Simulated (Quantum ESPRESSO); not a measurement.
# ZrN(001), stepped through the number of layers, part 5 of 8

What law, if any, do the results for ZrN(001) follow against the number of layers?

Quantum ESPRESSO 7.5; plane-wave DFT, PBE, GBRV ultrasoft pseudopotentials.

So far. Step 5 (Ground state, 3 layers): The vacuum levels are read from the outermost 0.7 Å of the cell on either side. Step 5 (Ground state, 3 layers): Inside the slab this potential holds the local part of the pseudopotentials, which can be repulsive at the nuclei; only its value in the vacuum has a meaning of its own.

## 6. Relaxing the ions, 4 layers

System of this step: ZrN(001), 4 layers. The cell holds 8 atoms: 4 Zr and 4 N. Cell: a = 3.247 Å, b = 3.247 Å, c = 22.887 Å, α = 90.0°, β = 90.0°, γ = 90.0°. It derives from ZrN. Vacuum lies along c.

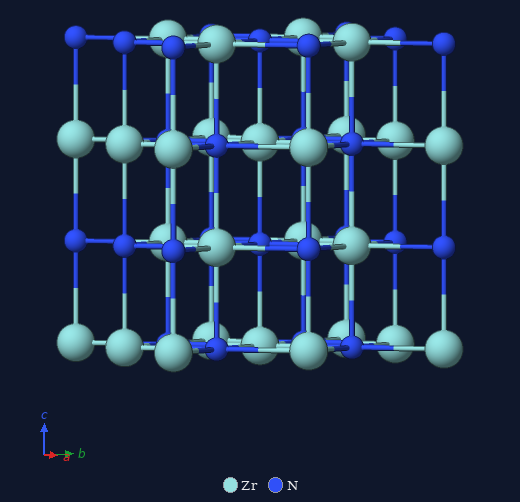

The cell of this step (zirconium light teal, nitrogen blue). 2×2×1 cells are drawn. Some periodic images of atoms are drawn too.

m1.relax.in reads:

```
&control
  prefix = 'm1.relax'
  outdir = './out'
  pseudo_dir = './pseudo'
  nstep = 40
  forc_conv_thr = 0.001
  calculation = 'relax'
/
&system
  ibrav = 0
  nat = 8
  ntyp = 2
  ecutwfc = 40
  ecutrho = 200
  occupations = 'smearing'
  smearing = 'mv'
  degauss = 0.02
/
&electrons
  conv_thr = 1e-08
  mixing_beta = 0.4
  electron_maxstep = 120
  mixing_mode = 'local-TF'
/
&ions
/
ATOMIC_SPECIES
  Zr  91.2240  zr_pbe_v1.uspp.F.UPF
  N   14.0070  n_pbe_v1.2.uspp.F.UPF
CELL_PARAMETERS angstrom
  3.24679506600000 0.00000000000000 0.00000000000000
  0.00000000000000 3.24679506600000 0.00000000000000
  0.00000000000000 0.00000000000000 22.88737381617391
ATOMIC_POSITIONS crystal
  Zr  0.000000000000 0.000000000000 0.349344978166
  N   0.500000000000 0.500000000000 0.349344978166
  Zr  0.500000000000 0.500000000000 0.449781659389
  N   0.000000000000 0.000000000000 0.449781659389
  Zr  0.000000000000 0.000000000000 0.550218340611
  N   0.500000000000 0.500000000000 0.550218340611
  Zr  0.500000000000 0.500000000000 0.650655021834
  N   0.000000000000 0.000000000000 0.650655021834
K_POINTS automatic
  10 10 1 0 0 0
```

Run with:

```bash
$ OMP_NUM_THREADS=1 mpirun -n 4 pw.x -nk 4 -in m1.relax.in > m1.relax.out
```

The log of the run:

```text
[banner, memory and clock lines left out]
Program PWSCF v.7.5 starts
[...]
Message from routine setup:
[...]
number of electrons       =        68.00
     number of Kohn-Sham states=           41
     kinetic-energy cutoff     =      40.0000  Ry
     charge density cutoff     =     200.0000  Ry
[...]
number of k points=    21  Marzari-Vanderbilt smearing, width (Ry)=  0.0200
[...]
Dense  grid:    77819 G-vectors     FFT dimensions: (  30,  30, 200)
[...]
negative rho (up, down):  2.484E-01 0.000E+00
     Starting wfcs are   68 randomized atomic wfcs
[...]
negative rho (up, down):  2.462E-01 0.000E+00
[...]
estimated scf accuracy    <       3.69610871 Ry
[...]
negative rho (up, down):  2.478E-01 0.000E+00
[...]
estimated scf accuracy    <       1.38642919 Ry
[...]
negative rho (up, down):  2.560E-01 0.000E+00
[...]
estimated scf accuracy    <       0.35875969 Ry
[...]
negative rho (up, down):  2.662E-01 0.000E+00
[...]
estimated scf accuracy    <       0.20920273 Ry
[...]
negative rho (up, down):  2.567E-01 0.000E+00
[...]
estimated scf accuracy    <       0.08075642 Ry
[...]
negative rho (up, down):  2.561E-01 0.000E+00
[...]
estimated scf accuracy    <       0.07902203 Ry
[...]
negative rho (up, down):  2.562E-01 0.000E+00
[...]
estimated scf accuracy    <       0.05335927 Ry
[...]
negative rho (up, down):  2.589E-01 0.000E+00
[...]
estimated scf accuracy    <       0.03897787 Ry
[...]
negative rho (up, down):  2.663E-01 0.000E+00
[...]
estimated scf accuracy    <       0.04701026 Ry
[...]
negative rho (up, down):  2.646E-01 0.000E+00
[...]
estimated scf accuracy    <       0.03178953 Ry
[...]
negative rho (up, down):  2.682E-01 0.000E+00
[...]
estimated scf accuracy    <       0.04625339 Ry
[...]
negative rho (up, down):  2.615E-01 0.000E+00
[...]
estimated scf accuracy    <       0.02429634 Ry
[...]
negative rho (up, down):  2.598E-01 0.000E+00
[...]
estimated scf accuracy    <       0.00442638 Ry
[...]
negative rho (up, down):  2.566E-01 0.000E+00
[...]
estimated scf accuracy    <       0.00221460 Ry
[...]
negative rho (up, down):  2.567E-01 0.000E+00
[...]
estimated scf accuracy    <       0.00026577 Ry
[...]
negative rho (up, down):  2.566E-01 0.000E+00
[...]
estimated scf accuracy    <       0.00004593 Ry
[...]
negative rho (up, down):  2.565E-01 0.000E+00
[...]
estimated scf accuracy    <       0.00000355 Ry
[...]
negative rho (up, down):  2.565E-01 0.000E+00
[...]
estimated scf accuracy    <       0.00000232 Ry
[...]
negative rho (up, down):  2.565E-01 0.000E+00
[...]
estimated scf accuracy    <       0.00000093 Ry
[...]
negative rho (up, down):  2.565E-01 0.000E+00
[...]
estimated scf accuracy    <       0.00000041 Ry
[...]
negative rho (up, down):  2.566E-01 0.000E+00
[...]
estimated scf accuracy    <       0.00000002 Ry
[...]
negative rho (up, down):  2.566E-01 0.000E+00
[...]
the Fermi energy is     5.7143 ev
!    total energy              =    -478.04959144 Ry
     estimated scf accuracy    <          7.9E-09 Ry
     smearing contrib. (-TS)   =      -0.00116659 Ry
     internal energy E=F+TS    =    -478.04842484 Ry
[...]
one-electron contribution =   -4110.65155030 Ry
     hartree contribution      =    2067.86074788 Ry
     xc contribution           =     -92.88774981 Ry
     ewald contribution        =    1657.63012739 Ry
     convergence has been achieved in  22 iterations
     negative rho (up, down):  2.566E-01 0.000E+00
[...]
Total force =     0.104962     Total SCF correction =     0.000238
[...]
negative rho (up, down):  2.561E-01 0.000E+00
[...]
negative rho (up, down):  2.561E-01 0.000E+00
[...]
estimated scf accuracy    <       0.00181390 Ry
[...]
negative rho (up, down):  2.561E-01 0.000E+00
[...]
estimated scf accuracy    <       0.00100769 Ry
[...]
negative rho (up, down):  2.560E-01 0.000E+00
[...]
estimated scf accuracy    <       0.00008469 Ry
[...]
negative rho (up, down):  2.560E-01 0.000E+00
[...]
estimated scf accuracy    <       0.00004385 Ry
[...]
negative rho (up, down):  2.560E-01 0.000E+00
[...]
estimated scf accuracy    <       0.00003439 Ry
[...]
negative rho (up, down):  2.560E-01 0.000E+00
[...]
estimated scf accuracy    <       0.00006562 Ry
[...]
negative rho (up, down):  2.561E-01 0.000E+00
[...]
estimated scf accuracy    <       0.00002291 Ry
[...]
negative rho (up, down):  2.561E-01 0.000E+00
[...]
estimated scf accuracy    <       0.00001831 Ry
[...]
negative rho (up, down):  2.561E-01 0.000E+00
[...]
estimated scf accuracy    <       0.00000533 Ry
[...]
negative rho (up, down):  2.561E-01 0.000E+00
[...]
estimated scf accuracy    <       0.00000076 Ry
[...]
negative rho (up, down):  2.562E-01 0.000E+00
[...]
estimated scf accuracy    <       0.00000006 Ry
[...]
negative rho (up, down):  2.562E-01 0.000E+00
[...]
estimated scf accuracy    <       0.00000006 Ry
[...]
negative rho (up, down):  2.562E-01 0.000E+00
[...]
estimated scf accuracy    <       0.00000005 Ry
[...]
negative rho (up, down):  2.562E-01 0.000E+00
[...]
the Fermi energy is     5.7894 ev
!    total energy              =    -478.05912919 Ry
     estimated scf accuracy    <          2.2E-09 Ry
     smearing contrib. (-TS)   =      -0.00148965 Ry
     internal energy E=F+TS    =    -478.05763954 Ry
[...]
one-electron contribution =   -4130.14344698 Ry
     hartree contribution      =    2077.82386861 Ry
     xc contribution           =     -92.92297472 Ry
     ewald contribution        =    1667.18491354 Ry
     convergence has been achieved in  14 iterations
     negative rho (up, down):  2.562E-01 0.000E+00
[...]
Total force =     0.075941     Total SCF correction =     0.000110
[...]
negative rho (up, down):  2.521E-01 0.000E+00
[...]
negative rho (up, down):  2.521E-01 0.000E+00
[...]
estimated scf accuracy    <       0.00145086 Ry
[...]
negative rho (up, down):  2.521E-01 0.000E+00
[...]
estimated scf accuracy    <       0.00076187 Ry
[...]
negative rho (up, down):  2.520E-01 0.000E+00
[...]
estimated scf accuracy    <       0.00008949 Ry
[...]
negative rho (up, down):  2.520E-01 0.000E+00
[...]
estimated scf accuracy    <       0.00003681 Ry
[...]
negative rho (up, down):  2.520E-01 0.000E+00
[...]
one-electron contribution =   -4152.71663024 Ry
     hartree contribution      =    2089.29581015 Ry
     xc contribution           =     -92.96284578 Ry
     ewald contribution        =    1678.31966502 Ry
     convergence has been achieved in  14 iterations
     negative rho (up, down):  2.522E-01 0.000E+00
[...]
Total force =     0.038526     Total SCF correction =     0.000081
[...]
negative rho (up, down):  2.546E-01 0.000E+00
[...]
negative rho (up, down):  2.546E-01 0.000E+00
[...]
estimated scf accuracy    <       0.00092313 Ry
[...]
negative rho (up, down):  2.547E-01 0.000E+00
[...]
estimated scf accuracy    <       0.00038494 Ry
[...]
negative rho (up, down):  2.546E-01 0.000E+00
[...]
estimated scf accuracy    <       0.00003081 Ry
[...]
negative rho (up, down):  2.546E-01 0.000E+00
[...]
estimated scf accuracy    <       0.00000965 Ry
[...]
negative rho (up, down):  2.547E-01 0.000E+00
[...]
estimated scf accuracy    <       0.00000249 Ry
[...]
negative rho (up, down):  2.547E-01 0.000E+00
[...]
estimated scf accuracy    <       0.00000360 Ry
[...]
negative rho (up, down):  2.547E-01 0.000E+00
[...]
estimated scf accuracy    <       0.00000090 Ry
[...]
negative rho (up, down):  2.548E-01 0.000E+00
[...]
estimated scf accuracy    <       0.00000037 Ry
[...]
negative rho (up, down):  2.548E-01 0.000E+00
[...]
estimated scf accuracy    <       0.00000056 Ry
[...]
negative rho (up, down):  2.548E-01 0.000E+00
[...]
estimated scf accuracy    <       0.00000003 Ry
[...]
negative rho (up, down):  2.548E-01 0.000E+00
[...]
estimated scf accuracy    <          6.9E-09 Ry
[...]
negative rho (up, down):  2.548E-01 0.000E+00
[...]
estimated scf accuracy    <          4.6E-09 Ry
[...]
negative rho (up, down):  2.548E-01 0.000E+00
[...]
estimated scf accuracy    <          2.6E-09 Ry
[...]
negative rho (up, down):  2.548E-01 0.000E+00
[...]
the Fermi energy is     5.8353 ev
!    total energy              =    -478.06747942 Ry
     estimated scf accuracy    <          1.1E-10 Ry
     smearing contrib. (-TS)   =      -0.00164568 Ry
     internal energy E=F+TS    =    -478.06583374 Ry
[...]
one-electron contribution =   -4177.78682575 Ry
     hartree contribution      =    2101.84581469 Ry
     xc contribution           =     -93.00154521 Ry
     ewald contribution        =    1690.87672254 Ry
     convergence has been achieved in  14 iterations
     negative rho (up, down):  2.548E-01 0.000E+00
[...]
Total force =     0.018565     Total SCF correction =     0.000025
[...]
negative rho (up, down):  2.539E-01 0.000E+00
[...]
negative rho (up, down):  2.539E-01 0.000E+00
[...]
estimated scf accuracy    <       0.00011933 Ry
[...]
negative rho (up, down):  2.538E-01 0.000E+00
[...]
estimated scf accuracy    <       0.00006345 Ry
[...]
negative rho (up, down):  2.538E-01 0.000E+00
[...]
estimated scf accuracy    <       0.00000194 Ry
[...]
negative rho (up, down):  2.539E-01 0.000E+00
[...]
estimated scf accuracy    <       0.00000071 Ry
[...]
negative rho (up, down):  2.538E-01 0.000E+00
[...]
estimated scf accuracy    <       0.00000056 Ry
[...]
negative rho (up, down):  2.538E-01 0.000E+00
[...]
estimated scf accuracy    <       0.00000018 Ry
[...]
negative rho (up, down):  2.538E-01 0.000E+00
[...]
estimated scf accuracy    <       0.00000002 Ry
[...]
negative rho (up, down):  2.538E-01 0.000E+00
[...]
estimated scf accuracy    <       0.00000002 Ry
[...]
negative rho (up, down):  2.538E-01 0.000E+00
[...]
estimated scf accuracy    <          7.8E-09 Ry
[...]
negative rho (up, down):  2.539E-01 0.000E+00
[...]
estimated scf accuracy    <          2.0E-09 Ry
[...]
negative rho (up, down):  2.539E-01 0.000E+00
[...]
the Fermi energy is     5.8436 ev
!    total energy              =    -478.06772432 Ry
     estimated scf accuracy    <          7.0E-10 Ry
     smearing contrib. (-TS)   =      -0.00165471 Ry
     internal energy E=F+TS    =    -478.06606961 Ry
[...]
one-electron contribution =   -4176.23231009 Ry
     hartree contribution      =    2101.07888530 Ry
     xc contribution           =     -92.99539838 Ry
     ewald contribution        =    1690.08275355 Ry
     convergence has been achieved in  11 iterations
     negative rho (up, down):  2.539E-01 0.000E+00
[...]
Total force =     0.010791     Total SCF correction =     0.000090
[...]
negative rho (up, down):  2.538E-01 0.000E+00
[...]
negative rho (up, down):  2.538E-01 0.000E+00
[...]
estimated scf accuracy    <       0.00031762 Ry
[...]
negative rho (up, down):  2.538E-01 0.000E+00
[...]
estimated scf accuracy    <       0.00016495 Ry
[...]
negative rho (up, down):  2.538E-01 0.000E+00
[...]
estimated scf accuracy    <       0.00001001 Ry
[...]
negative rho (up, down):  2.538E-01 0.000E+00
[...]
estimated scf accuracy    <       0.00000115 Ry
[...]
negative rho (up, down):  2.538E-01 0.000E+00
[...]
estimated scf accuracy    <       0.00000228 Ry
[...]
negative rho (up, down):  2.538E-01 0.000E+00
[...]
estimated scf accuracy    <       0.00000012 Ry
[...]
negative rho (up, down):  2.538E-01 0.000E+00
[...]
estimated scf accuracy    <          8.3E-09 Ry
[...]
negative rho (up, down):  2.538E-01 0.000E+00
[...]
estimated scf accuracy    <          3.3E-09 Ry
[...]
negative rho (up, down):  2.538E-01 0.000E+00
[...]
estimated scf accuracy    <          6.5E-09 Ry
[...]
negative rho (up, down):  2.538E-01 0.000E+00
[...]
estimated scf accuracy    <          5.2E-09 Ry
[...]
negative rho (up, down):  2.538E-01 0.000E+00
[...]
estimated scf accuracy    <          2.1E-09 Ry
[...]
negative rho (up, down):  2.538E-01 0.000E+00
[...]
estimated scf accuracy    <          7.3E-10 Ry
[...]
negative rho (up, down):  2.538E-01 0.000E+00
[...]
the Fermi energy is     5.8443 ev
!    total energy              =    -478.06790543 Ry
     estimated scf accuracy    <          4.8E-11 Ry
     smearing contrib. (-TS)   =      -0.00171475 Ry
     internal energy E=F+TS    =    -478.06619068 Ry
[...]
one-electron contribution =   -4180.05786028 Ry
     hartree contribution      =    2102.98678739 Ry
     xc contribution           =     -92.99487340 Ry
     ewald contribution        =    1691.99975561 Ry
     convergence has been achieved in  13 iterations
     negative rho (up, down):  2.538E-01 0.000E+00
[...]
Total force =     0.006195     Total SCF correction =     0.000028
[...]
negative rho (up, down):  2.540E-01 0.000E+00
[...]
negative rho (up, down):  2.540E-01 0.000E+00
[...]
estimated scf accuracy    <       0.00026463 Ry
[...]
negative rho (up, down):  2.540E-01 0.000E+00
[...]
estimated scf accuracy    <       0.00014101 Ry
[...]
negative rho (up, down):  2.540E-01 0.000E+00
[...]
estimated scf accuracy    <       0.00001130 Ry
[...]
negative rho (up, down):  2.540E-01 0.000E+00
[...]
estimated scf accuracy    <       0.00000086 Ry
[...]
negative rho (up, down):  2.540E-01 0.000E+00
[...]
estimated scf accuracy    <       0.00000154 Ry
[...]
negative rho (up, down):  2.540E-01 0.000E+00
[...]
estimated scf accuracy    <       0.00000003 Ry
[...]
negative rho (up, down):  2.540E-01 0.000E+00
[...]
estimated scf accuracy    <          7.6E-09 Ry
[...]
negative rho (up, down):  2.540E-01 0.000E+00
[...]
estimated scf accuracy    <          3.9E-09 Ry
[...]
negative rho (up, down):  2.540E-01 0.000E+00
[...]
estimated scf accuracy    <          2.6E-09 Ry
[...]
negative rho (up, down):  2.540E-01 0.000E+00
[...]
estimated scf accuracy    <          1.1E-09 Ry
[...]
negative rho (up, down):  2.540E-01 0.000E+00
[...]
```

Elapsed: 11 min, on 4 MPI ranks of Arm Neoverse V1, shared host; peak memory 0.69 GiB.

Step by step:

```csv
step,energy less that of the first step (eV),largest force (eV/Å)
1,0.0000,1.5321
2,-0.1298,1.1356
3,-0.2180,0.5861
4,-0.2434,0.2655
5,-0.2467,0.1794
6,-0.2492,0.0819
7,-0.2503,0.0667
8,-0.2508,0.0679
9,-0.2513,0.0683
10,-0.2518,0.0495
11,-0.2520,0.0231
```

The atoms that moved most (Å):

```csv
atom,dx,dy,dz,length
Zr1,0.000,0.000,0.115,0.115
Zr7,0.000,0.000,-0.115,0.115
N4,0.000,0.000,-0.037,0.037
N6,0.000,0.000,0.037,0.037
N8,0.000,0.000,0.037,0.037
N2,0.000,0.000,-0.037,0.037
Zr5,0.000,0.000,-0.030,0.030
Zr3,0.000,0.000,0.030,0.030
```

The relaxation lowers the energy by 32 meV an atom.

This step gave:

- free energy: -6504.4481 eV
- Fermi energy: 5.851 eV

(Continued in part 6 of 8.)

[Logs are printed without paths, hosts, clocks, repeated set-up lines and the standing remarks that a program may print on its own settings, such as how far it seeks lower states.]

[Hosts, paths, dates, database ids (printed as entryN), source tags and the programs' standing remarks are cut or masked in the printed files.]

[Maps of the electrostatic potential energy from the unnamed code leave out the sawtooth potential of an applied field or a dipole correction, so their vacuum need not be flat; planar profiles and work functions include it.]
